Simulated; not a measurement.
Single-point calculation, with input and output: Si2H4ClO2F

The run: single-point calculation of Si2H4ClO2F. Method and program: RKS SPW92/cc-pVTZ.

The geometry comes from this level: PBE0-D4/def2-TZVP.

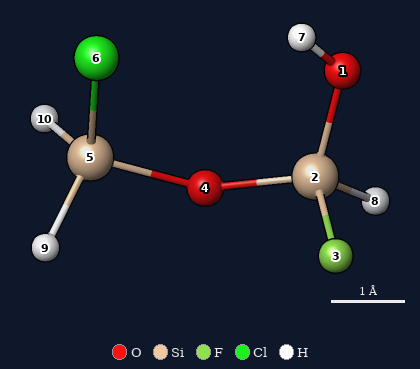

**Figure 1.** The input geometry (ball-and-stick view, seen at a tilt; atoms are numbered from 1 in the order of the input).

**Input file**
```yaml
crystal:
  periodic: [true, true, true]
  atoms:
    - {symbol: O, position_ang: [-0.752552, 0.187583, 1.943519]}
    - {symbol: Si, position_ang: [-0.849243, -0.877883, 0.745448]}
    - {symbol: F, position_ang: [-2.257187, -0.764150, 0.002374]}
    - {symbol: O, position_ang: [0.301127, -0.731437, -0.360575]}
    - {symbol: Si, position_ang: [1.159817, 0.446183, -1.257818]}
    - {symbol: Cl, position_ang: [0.768438, 2.278953, -0.475812]}
    - {symbol: H, position_ang: [-0.618110, 1.133218, 1.765565]}
    - {symbol: H, position_ang: [-0.745522, -2.246232, 1.280758]}
    - {symbol: H, position_ang: [0.603055, 0.393633, -2.648054]}
    - {symbol: H, position_ang: [2.501288, 0.176919, -1.155671]}
basis:
  gaussian: {orbitals: cc-pVTZ, final_grid: {core_spheres: 5, valence_spheres: 4, degree: 11}, point_charges: [{charge: 0.50, position_ang: [6.199, -0.710, 0.374]}]}
hamiltonian: {xc: {name: SPW92}}
scf: {lower_state_search: full}
output: {forces: true}
```

Hardware: 4 threads of AMD EPYC, 15 GiB of memory available, shared host.

Command:
```bash
dft run in.yaml --threads 4 --pin off --events-out ev --progress --plain --max-ram 10444MiB
```

**Log**
```
Error: YAML parse error: error: line 2 column 3: crystal: missing field `lattice` (a structure is typed as `lattice` and `atoms`, a molecule's as `atoms` in Å alone, or read from a run's directory, `checkpoint`)
 --> <input>:2:3
  |
1 | crystal:
2 |   periodic: [true, true, true]
  |   ^ crystal: missing field `lattice` (a structure is typed as `lattice` and `atoms`, a molecule's as `atoms` in Å alone, or read from a run's directory, `checkpoint`)
3 |   atoms:
4 |     - {symbol: O, position_ang: [-0.752552, 0.187583, 1.943519]}
  |
```

**Outcome**

- outcome: refused by the program

The input was spoiled on purpose: periodic. The program refused the input: “YAML parse error: error: line 2 column 3: crystal: missing field `lattice` (a structure is typed as `lattice` and `atoms`, a molecule's as `atoms` in Å alone, or read from a run's directory, `checkpoint`) --> <input>:2:3 | 1 | crystal: 2 | periodic: [true, true, true] | ^ crystal: missing field `lattice` (a structure …”

Cost: the run behind this (10 atoms in its input) lasted 0.05 s of wall time on 4 threads of AMD EPYC 9R05. The machine was shared, so the time is rough. The program was a development build.
